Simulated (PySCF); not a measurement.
# C₃H₅FN₂Si (SMILES Fc1ccn([SiH3])n1): what the fields show

```
atom    x (Å)    y (Å)    z (Å)
   F   2.4386   1.9912  -0.1167
   C   1.5525   1.0025  -0.0638
   C   1.8472  -0.3692   0.0465
   C   0.6062  -0.9490   0.0541
   N  -0.3234   0.0286  -0.0471
  Si  -2.0843  -0.0134  -0.0079
   N   0.2653   1.2347  -0.1168
   H   2.8109  -0.8282   0.1035
   H   0.3128  -1.9764   0.1222
   H  -2.5032   1.0933  -0.8517
   H  -2.5006   0.1213   1.3880
   H  -2.4210  -1.3361  -0.5365
```

Geometry: GFN2-xTB.

These are results of PBE0/pcSseg-1, SCF density, gas phase, non-relativistic (PySCF), not measurements.

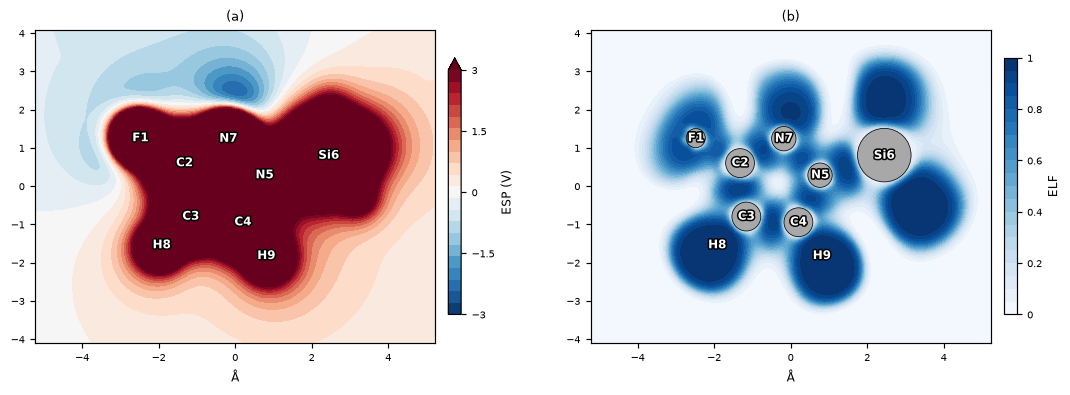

Figure 1. (a) molecular electrostatic potential; (b) ELF on the plane of atoms F1, C2 and C3. Grey discs cover the atomic cores in the ELF map.

> What does the map show?

Atoms in the plane: F, C, N, Si and H. C–N (1.31 Å): the ELF peaks at about 0.90 between the atoms, as expected for a covalent bond. C–F (1.33 Å): the ELF peaks at about 0.85 between the atoms: a shared but strongly polarised pair. N–N (1.34 Å): the ELF peaks at about 0.90 between the atoms (a covalent bond). C–C (1.37 Å): the ELF peaks at about 0.95 between the atoms (a covalent bond). Si–N (1.76 Å): the ELF peaks at about 0.95 between the atoms, as expected for a polar covalent bond. The ELF also peaks beside F1 and N7, away from the bonds: lone-pair regions. In this plane, outside the dense part of the molecule, the potential is most negative (−2.4 V) near N7.

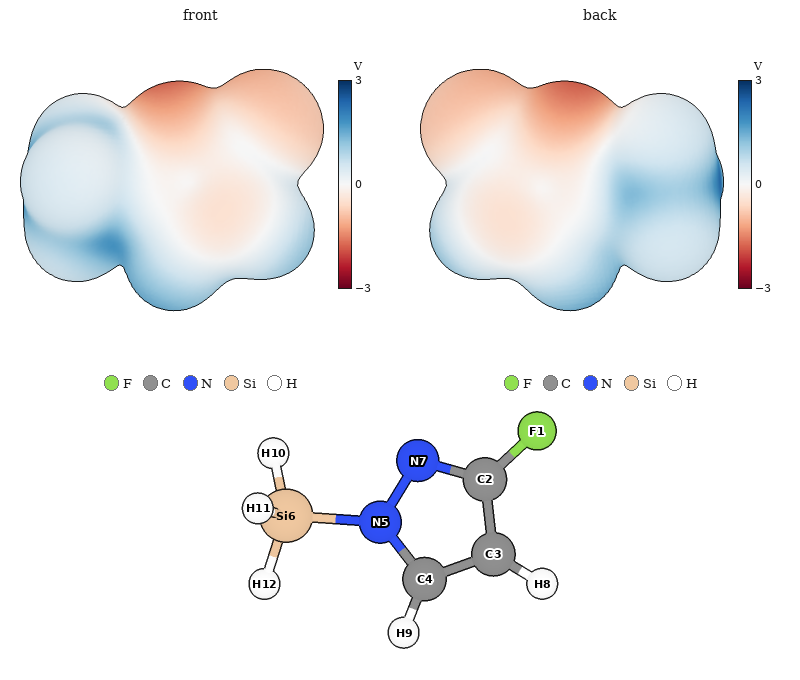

Figure 2. The electrostatic potential painted on the density surface at 0.002 e/bohr³, seen from the front and from behind; red is negative and blue positive. The bare structure is drawn below in the same view.

> Where is the surface potential most negative and most positive?

The most negative region (about −1.7 V) lies over N7, the most positive (about +2.1 V) over Si6. N7 is a likely acceptor of a hydrogen bond.

Cost: the PBE0/pcSseg-1 NMR shielding run behind this (12 atoms in its input) took 36 s on one thread of Arm Neoverse N1, with a peak memory of 0.71 GiB. The host was shared with other jobs.
